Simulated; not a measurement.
# Scatterers in a linear Cu chain, part 2 of 6

Wanted: T(E), conductance and thermopower of the chain with each of a few defects.

DFT PBEsol, plane waves, PAW; relaxation of a chain's period (the session's first sound run).

So far. Step 2 (The relaxed wire): The cell's length comes to 2.255 Å with no moment.

### 3. The perfect wire

This step: DFT PBEsol, plane waves, PAW; channels and complex bands of a perfect chain.

At the relaxed period the Bloch states of the perfect chain are found at each energy: those that move forward count the open channels, and those that decay describe how a disturbance dies away inside the wire itself. An energy step of 0.035 eV is under the 0.039 eV that the program asks for its thermal average at 300 K.

Contents of input.yaml:

```yaml
crystal:
  lattice:
    - [7.5, 0.0, 0.0]
    - [0.0, 7.5, 0.0]
    - [0.0, 0.0, 2.255292233]
  atoms:
    - { symbol: Cu, position: [0.5, 0.5, 0.0] }
kpoints:
  mp_grid: { grid: [1, 1, 36] }
scf:
  occupations: { method: fermi_dirac, width: 0.05 }
hamiltonian:
  xc: pbesol
output:
  transmission:
    e_range: [-2, 2]
    de: 0.035
    kmesh: [1, 1]
    reduced_basis: true
    leads: [[0, 0]]
```

Command:

```console
$ dft run input.yaml --threads 4 --pin off --max-ram 8192MiB --backend cpu --events-out ev --progress --plain --runs-dir out
```

Numbers of over 12 decimals in the logs are rounded to 6 here.

The log of the run:

```text
[...]
Crystal: 1 atoms, lattice volume = 126.860 Å³
Basis set: ecut = 420 eV, 2479 PW (Γ)
Bands: 14, of which v1, the nominal top of the filled ones, is band 10 counted from 1 (9 counted from 0)
Symmetry: 16 space group operations
[...]
k-points: 19 of 36
[...]
SCF iter   1: F=—  HF=-6586.388952 eV  |F-HF|=—  |Δ(HF+E_count)|=         —  Δρ=3.75e-3  dr2=8.49e-3  ethr=1.77e-3  ⟨swp⟩=5.2  Hψ=1497  notcnv=0
[...]
SCF iter   7: F=-6586.390820 eV  HF=-6586.390820 eV  |F-HF|=2.94e-9  |Δ(HF+E_count)|=   2.99e-8  Δρ=1.40e-6  dr2=1.34e-9  ethr=5.26e-10  ⟨swp⟩=4.6  Hψ=800  notcnv=0
SCF 1 converged in 7 iterations: F = -6586.390820 eV  dr2 = 1.34e-9
[...]
transmission: 3 of 18 steps passed
transmission: 6 of 18 steps passed
[...]
transmission: 18 of 18 steps passed
SCF converged after 7 iterations
Free energy (F): -6586.390820 eV
[...]
Internal energy: -6586.376601 eV  (E = F + TS)
E sigma→0 (E₀):  -6586.383711 eV
Entropy (-TS):   -0.014220 eV (-14.220 meV/atom)
Fermi energy:    -3.290405 eV
[...]
--- Band table (eV; the first three rows and the last of 19) ---
  k-point 0: bands = [... 6 lower, -4.2230, -4.2205, -3.3652, -3.3652, -0.2037, -0.2037, 1.5849, 2.9176]
  k-point 1: bands = [... 6 lower, -4.2198, -4.2173, -3.3875, -3.3875, -0.1681, -0.1681, 1.6067, 2.9397]
  k-point 2: bands = [... 6 lower, -4.2104, -4.2080, -3.4518, -3.4518, -0.0637, -0.0637, 1.6722, 3.0061]
  k-point 18: bands = [... 6 lower, -3.8088, -3.8083, -3.4271, 0.8687, 3.9496, 6.9543, 6.9543, 8.6377]
--- Transmission ---
  basis      : 497 plane waves across, 3 finite elements along
  points     : 1, standing for a mesh of 1 x 1
  filling    : by the input's occupations and mesh, since the crystals that have channels conduct as metals do. If one of these is a semiconductor, that mesh has misplaced its level
  energies   : 115 from -2.000000 to 1.990000 eV about the Fermi level, 0.035000 eV apart; the leads are filled to 0.000000 eV, and channels, transmission and decay are at -0.005000 eV
  crystal 0  : Cu1, at the sites [0, 0], period 2.2553 Å: whole cells are its period
    offset         : up to 0.0000 Å between an atom of the period and one for which it stands
    filled         : 47.9 meV over the level at which it is neutral
    channels       : 1.000000e0 a spin
    conductance    : 1.5287e14 S/m² at 300 K; may be off by some 0.0 % by where its bands' edges are placed, 39.9 % from the distance to neutral
```

Elapsed: 5.4 s, on 4 threads of Intel Xeon Platinum 8488C (Sapphire Rapids), shared host; peak memory 0.47 GiB.

This step gave:

* energy at zero smearing: -6586.3837 eV
* channels at the energy nearest the Fermi level, one spin: 1
* conductance of the lead as this run defines it: 1.110 G₀
* band gap: 0 eV

Table of open channels of the lead, one spin by energy, zero at the Fermi level:

```csv
energy (eV),"open channels of the lead, one spin"
-2.000,1
-1.510,3
-0.985,4
-0.495,4
-0.005,1
0.485,1
1.010,1
1.500,1
```

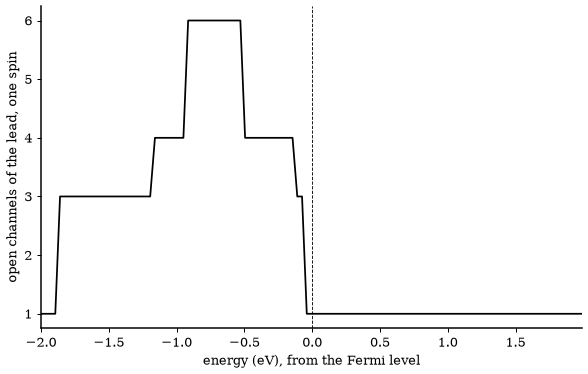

Open channels of the lead, one spin, plotted against energy.

The slowest values at each energy, most degenerate partners merged, listed up to 1.5 1/Å. Table of Im kz of the slowest decaying states by energy, zero at the Fermi level:

```csv
energy (eV),decay 1 (Å⁻¹),decay 2 (Å⁻¹),decay 3 (Å⁻¹),decay 4 (Å⁻¹)
-2.000,0.270,0.649,1.10,1.11
-1.510,0.427,0.883,0.889,1.33
-0.985,0.308,0.316,1.28,1.28
-0.495,0.208,0.210,1.22,1.24
-0.005,0.134,0.237,0.856,0.856
0.485,0.335,0.506,1.10,1.10
1.010,0.401,0.667,1.04,1.14
1.500,0.408,0.773,0.968,1.11
```

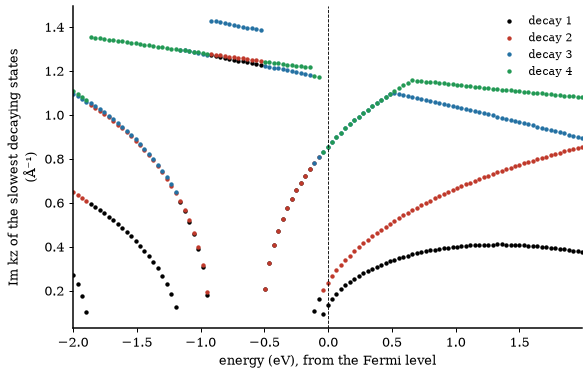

Im kz of the slowest decaying states, plotted against energy.

By hand: the program gives 1.5287 × 10^14 S/m² over the cell's cross-section of 56.25 Å² = 5.625 × 10^-19 m², so one cell conducts 8.599 × 10^-5 S. Divided by G0 = 2e²/h = 7.748 × 10^-5 S this is 1.11 G0, a resistance of 11.6 kΩ.

At the computed energy nearest the Fermi level there are 1 channel a spin, and the thermal average gives 1.11 G₀.

### 4. Relaxation of the scattering region, 15 atoms, spin collinear

This step: DFT PBEsol, plane waves, PAW; relaxation of a junction in a chain, ends held.

System of this step: linear Cu chain, OO set into the chain. The cell holds 15 atoms: 13 Cu and 2 O. Cell: a = 7.500 Å, b = 7.500 Å, c = 31.926 Å, α = 90.0°, β = 90.0°, γ = 90.0°. Regions: held atoms, 7 atoms (7 Cu); free atoms, 8 atoms (6 Cu and 2 O). Vacuum lies along a and b. The structure's axis is c.

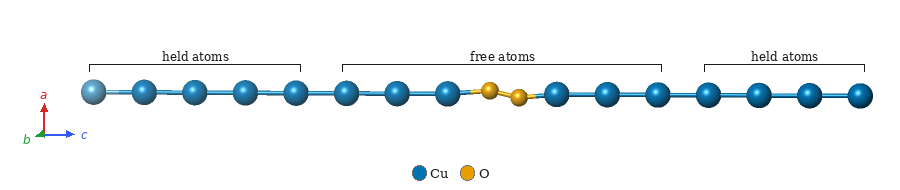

The cell of this step (copper blue, oxygen orange). Some periodic images of atoms are drawn too.

8 atoms at the defect are free to relax, while 7 stay where the perfect chain has them, so that the ends still repeat as a lead.

Contents of input.yaml:

```yaml
crystal:
  lattice:
    - [7.5, 0.0, 0.0]
    - [0.0, 7.5, 0.0]
    - [0.0, 0.0, 31.925599029]
  atoms:
    - { symbol: Cu, position: [0.5, 0.5, 0.0] }
    - { symbol: Cu, position: [0.5, 0.5, 0.070642127] }
    - { symbol: Cu, position: [0.5, 0.5, 0.141284255] }
    - { symbol: Cu, position: [0.5, 0.5, 0.211926382] }
    - { symbol: Cu, position: [0.5, 0.5, 0.282568509] }
    - { symbol: Cu, position: [0.5, 0.5, 0.353210637] }
    - { symbol: Cu, position: [0.5, 0.5, 0.423852764] }
    - { symbol: Cu, position: [0.5, 0.5, 0.576147236] }
    - { symbol: Cu, position: [0.5, 0.5, 0.646789363] }
    - { symbol: Cu, position: [0.5, 0.5, 0.717431491] }
    - { symbol: Cu, position: [0.5, 0.5, 0.788073618] }
    - { symbol: Cu, position: [0.5, 0.5, 0.858715745] }
    - { symbol: Cu, position: [0.5, 0.5, 0.929357873] }
    - { symbol: O, position: [0.52, 0.5, 0.482771001], spin: 0.3 }
    - { symbol: O, position: [0.48, 0.5, 0.523490675], spin: 0.3 }
magnetization:
  spin_polarized: true
kpoints:
  mp_grid: { grid: [1, 1, 2] }
scf:
  occupations: { method: fermi_dirac, width: 0.05 }
hamiltonian:
  xc: pbesol
relax:
  constraints: [{ sites: [0, 1, 2, 3, 10, 11, 12] }]
  f_tol: 0.03
  max_steps: 40
```

The log of the run:

```text
[...]
Crystal: 15 atoms, lattice volume = 1795.815 Å³
Basis set: ecut = 420 eV, 35195 PW (Γ), exchange–correlation on 108×108×432 points (8 copies of the dense FFT grid, shifted against one another)
Bands: 156, of which v1, the nominal top of the filled ones, is band 130 counted from 1 (129 counted from 0)
Symmetry: 2 space group operations
[...]
k-points: 2
[...]
Starting moments: Σ|m| = 0.6 μB on 2 of 15 sites
[...]
SCF iter   1: F=—  HF=-86746.735566 eV  |F-HF|=—  |Δ(HF+E_count)|=         —  Δρ=3.43e-2 (↑3.16e-2 ↓3.43e-2)  dr2=5.57e1  dr2_m=1.42e-1  M=0.211 μB ∫|m|=0.305 μB  β_m=0.30  ethr=3.10e-3  ⟨swp⟩=7.8  Hψ=2770  notcnv=0  defer=3
[...]
SCF iter  24: F=-86740.100707 eV  HF=-86740.100716 eV  |F-HF|=9.21e-6  |Δ(HF+E_count)|=   7.35e-6  Δρ=1.58e-5 (↑1.15e-5 ↓1.58e-5)  dr2=1.01e-5  dr2_m=5.96e-7  M=2.269 μB ∫|m|=2.394 μB  ethr=6.91e-9  ⟨swp⟩=3.0  Hψ=1534  notcnv=0
SCF 1 converged in 24 iterations: F = -86740.100707 eV  dr2 = 1.01e-5
[...]
relax step   1: F+E_penalty+E_count = -86740.10070699 eV  Δ(F+E_penalty+E_count) = +0.000e0 eV  max|allowed force component| = 2.894e0 eV/Å  Δτ_max = 0.0000 Å  (24 SCF iters, dr2 threshold 2.25e-5 eV, accepted)
[...]
Starting moments: Σ|m| = 0.6 μB on 2 of 15 sites; this step starts from the density that it was given
[...]
SCF iter  14: F=-86740.218567 eV  HF=-86740.218612 eV  |F-HF|=4.48e-5  |Δ(HF+E_count)|=   4.13e-6  Δρ=2.29e-5 (↑1.93e-5 ↓2.29e-5)  dr2=6.74e-5  dr2_m=2.39e-6  M=2.216 μB ∫|m|=2.343 μB  ethr=3.51e-8  ⟨swp⟩=2.0  Hψ=1438  notcnv=0
SCF 2 converged in 14 iterations: F = -86740.218567 eV  dr2 = 6.74e-5
relax step   2: F+E_penalty+E_count = -86740.21856740 eV  Δ(F+E_penalty+E_count) = -1.179e-1 eV  max|allowed force component| = 2.026e0 eV/Å  Δτ_max = 0.0591 Å  (14 SCF iters, dr2 threshold 1.00e-4 eV, accepted)
[...]
SCF iter  14: F=-86740.497133 eV  HF=-86740.497148 eV  |F-HF|=1.49e-5  |Δ(HF+E_count)|=   3.96e-6  Δρ=2.36e-5 (↑2.13e-5 ↓2.36e-5)  dr2=2.79e-5  dr2_m=2.03e-6  M=1.828 μB ∫|m|=2.034 μB  ethr=3.86e-8  ⟨swp⟩=1.8  Hψ=1592  notcnv=0
SCF 3 converged in 14 iterations: F = -86740.497133 eV  dr2 = 2.79e-5
[...]
relax step   3: F+E_penalty+E_count = -86740.49713274 eV  Δ(F+E_penalty+E_count) = -2.786e-1 eV  max|allowed force component| = 9.096e-1 eV/Å  Δτ_max = 0.1949 Å  (14 SCF iters, dr2 threshold 1.00e-4 eV, accepted)
[...]
relax step   4: F+E_penalty+E_count = -86740.73722332 eV  Δ(F+E_penalty+E_count) = -2.401e-1 eV  max|allowed force component| = 1.299e0 eV/Å  Δτ_max = 0.2000 Å  (15 SCF iters, dr2 threshold 1.00e-4 eV, accepted)
[...]
relax step   5: F+E_penalty+E_count = -86740.88843963 eV  Δ(F+E_penalty+E_count) = -1.512e-1 eV  max|allowed force component| = 7.849e-1 eV/Å  Δτ_max = 0.1956 Å  (10 SCF iters, dr2 threshold 1.00e-4 eV, accepted)
[...]
relax step   6: F+E_penalty+E_count = -86740.94915133 eV  Δ(F+E_penalty+E_count) = -6.071e-2 eV  max|allowed force component| = 4.194e-1 eV/Å  Δτ_max = 0.1544 Å  (10 SCF iters, dr2 threshold 1.00e-4 eV, accepted)
[...]
relax step   7: F+E_penalty+E_count = -86740.96721821 eV  Δ(F+E_penalty+E_count) = -1.807e-2 eV  max|allowed force component| = 7.469e-2 eV/Å  Δτ_max = 0.1294 Å  (11 SCF iters, dr2 threshold 5.02e-5 eV, accepted)
SCF iter   1: F=—  HF=-86740.969613 eV  |F-HF|=—  |Δ(HF+E_count)|=         —  Δρ=4.66e-4 (↑2.72e-4 ↓4.66e-4)  dr2=4.54e-3  dr2_m=5.36e-4  M=1.154 μB ∫|m|=1.410 μB  β_m=0.30  ethr=2.61e-5  ⟨swp⟩=3.8  Hψ=1157  notcnv=0  defer=64
[...]
SCF iter  15: F=-86740.967964 eV  HF=-86740.967964 eV  |F-HF|=4.79e-8  |Δ(HF+E_count)|=   1.12e-8  Δρ=9.77e-7 (↑8.58e-7 ↓9.77e-7)  dr2=5.88e-8  dr2_m=2.05e-9  M=1.145 μB ∫|m|=1.413 μB  ethr=3.86e-11  ⟨swp⟩=3.0  Hψ=1542  notcnv=0
SCF 8 converged in 15 iterations: F = -86740.967964 eV  dr2 = 5.88e-8
relax step   8: F+E_penalty+E_count = -86740.96796352 eV  Δ(F+E_penalty+E_count) = -7.453e-4 eV  max|allowed force component| = 2.623e-3 eV/Å  Δτ_max = 0.0292 Å  (15 SCF iters, accepted)
SCF converged after 15 iterations
Magnetization: 1.1448 μB (130.0724 up, 128.9276 down)
Absolute magnetization: 1.4162 μB (∫|ρ↑−ρ↓|, with the PAW one-centre terms)
[...]
Per-site moments (μB) at R_I (Å): [(-0.00584641, 0.930308), (-0.00288491, 0.930308), (-0.00837725, 0.930308), (0.000206027, 0.930308), (0.00123367, 0.989676), (0.027101, 0.966480), (0.153087, 0.762966), (0.153438, 0.762940), (0.027400, 0.966713), (0.00106916, 0.990484), (0.000459881, 0.930308), (-0.0082633, 0.930308), (-0.00292871, 0.930308), (0.269640, 0.547548), (0.269718, 0.547548)]
Free energy (F): -86740.967964 eV
[...]
Internal energy: -86740.812129 eV  (E = F + TS)
E sigma→0 (E₀):  -86740.890046 eV
Entropy (-TS):   -0.155835 eV (-10.389 meV/atom)
Fermi energy:    -3.324284 eV
[...]
--- Forces (eV/Å), atoms counted from 1 ---
  atom   1  Cu    -0.00066750     0.00000000     0.00038294
  atom   2  Cu     0.02678476     0.00000000     0.00674455
  atom   3  Cu     0.05206375     0.00000000     0.00912059
  atom   4  Cu    -0.07578916     0.00000000     0.71012178
  atom   5  Cu    -0.00084691     0.00000000     0.00249619
  atom   6  Cu     0.00186748     0.00000000     0.00189964
  atom   7  Cu    -0.00084610     0.00000000     0.00241750
  atom   8  Cu     0.00115727     0.00000000    -0.00141184
  atom   9  Cu    -0.00145524     0.00000000    -0.00158535
  atom  10  Cu     0.00002737     0.00000000    -0.00184767
  atom  11  Cu     0.07367532     0.00000000    -0.71244398
  atom  12  Cu    -0.04775748     0.00000000    -0.00848194
  atom  13  Cu    -0.02606290     0.00000000    -0.00761142
  atom  14  O     -0.00262281     0.00000000     0.00017604
  atom  15  O      0.00049869     0.00000000     0.00000631
  max |Σ_I F_I| component: 2.65e-5 eV/Å
--- Relaxed structure (8 steps of the walk, 8 accepted, 0 SCFs on fresh bases) ---
  F+E_penalty+E_count = -86740.96796352 eV   max|allowed force component| = 2.623e-3 eV/Å
  atoms:
    - { symbol: Cu, position: [0.5, 0.5, 0.0] }
    - { symbol: Cu, position: [0.5, 0.5, 0.070642127] }
    - { symbol: Cu, position: [0.5, 0.5, 0.141284255] }
    - { symbol: Cu, position: [0.5, 0.5, 0.211926] }
    - { symbol: Cu, position: [0.549610, 0.5, 0.286224] }
    - { symbol: Cu, position: [0.441530, 0.5, 0.356955] }
    - { symbol: Cu, position: [0.523737, 0.5, 0.427757] }
    - { symbol: Cu, position: [0.480285, 0.5, 0.571860] }
    - { symbol: Cu, position: [0.561298, 0.5, 0.642757] }
    - { symbol: Cu, position: [0.453749, 0.5, 0.713598] }
    - { symbol: Cu, position: [0.5, 0.5, 0.788073618] }
    - { symbol: Cu, position: [0.5, 0.5, 0.858715745] }
    - { symbol: Cu, position: [0.5, 0.5, 0.929358] }
    - { symbol: O, position: [0.563930, 0.5, 0.484918] }
    - { symbol: O, position: [0.440390, 0.5, 0.514690] }
```

Wall time 2.3 min (4 threads); peak memory 4.3 GiB; 8.7 min of CPU time.

Step by step:

```csv
step,energy less that of the first step (eV),largest force component (eV/Å)
1,0.0000,2.8938
2,-0.1179,2.0255
3,-0.3964,0.9096
4,-0.6365,1.2989
5,-0.7877,0.7849
6,-0.8484,0.4194
7,-0.8665,0.0747
8,-0.8673,0.0026
```

Forces are held to the 2 operations that the run works with; a distortion that breaks them can't arise in this run.

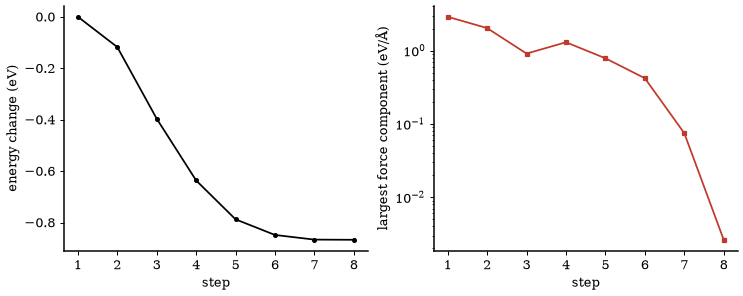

Energy and largest force along the relaxation.

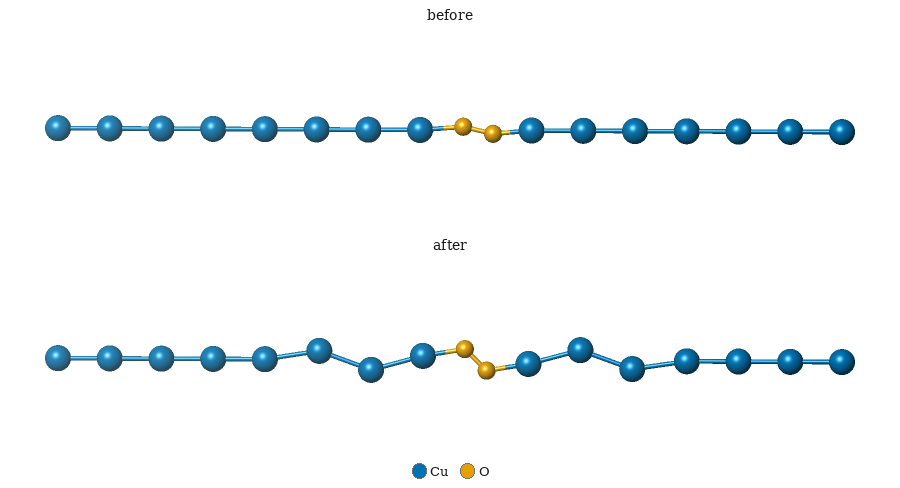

Before and after, at one scale.

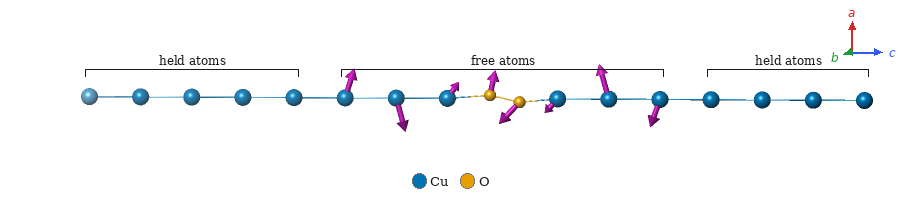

Displacements in the relaxation, exaggerated; the longest in the cell stands for 0.48 Å. Some periodic images of atoms are drawn too.

The atoms that moved most (Å):

```csv
atom,dx,dy,dz,length
Cu9,0.460,0.000,-0.129,0.477
Cu6,-0.439,0.000,0.120,0.455
O15,-0.297,0.000,-0.281,0.409
Cu5,0.372,0.000,0.117,0.390
Cu10,-0.347,0.000,-0.122,0.368
O14,0.329,0.000,0.069,0.337
Cu7,0.178,0.000,0.125,0.217
Cu8,-0.148,0.000,-0.137,0.201
```

This step gave:

```
energy at zero smearing : -86740.8900 eV
total moment            : 1.145 μB
absolute moment         : 1.416 μB
```

Site moment by atom:

```csv
atom,site moment (μB)
Cu1,-0.006
Cu2,-0.003
Cu3,-0.008
Cu4,0.000
Cu5,0.001
Cu6,0.027
Cu7,0.153
Cu8,0.153
Cu9,0.027
Cu10,0.001
Cu11,0.000
Cu12,-0.008
Cu13,-0.003
O14,0.270
O15,0.270
```

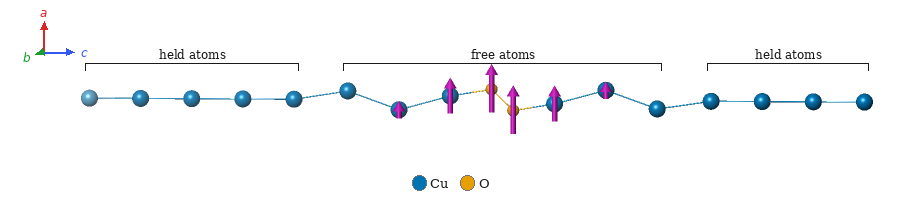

Site moment as arrows, the longest 0.270 μB. Up and down stand for the sign. Arrows give size and sign along the axis of quantisation, drawn up and down the page. Each arrow also spans its atom, so small moments look longer than they are. Some periodic images of atoms are drawn too.

The largest force component on a free atom ends at 0.003 eV/Å, under the limit of 0.03. The first O ends nearest to O at 1.33 Å and Cu at 1.85 Å; its sphere holds +0.27 μB. 2 atoms of the wire itself, hydrogen apart, moved by over 0.45 Å, up to 0.48 Å.

[end of part 2 of 6]

[Logs are printed without paths, hosts, clocks, repeated set-up lines and the standing remarks that a program may print on its own settings, such as how far it seeks lower states.]

[Hosts, paths, dates, database ids (printed as entryN), source tags and the programs' standing remarks are cut or masked in the printed files.]
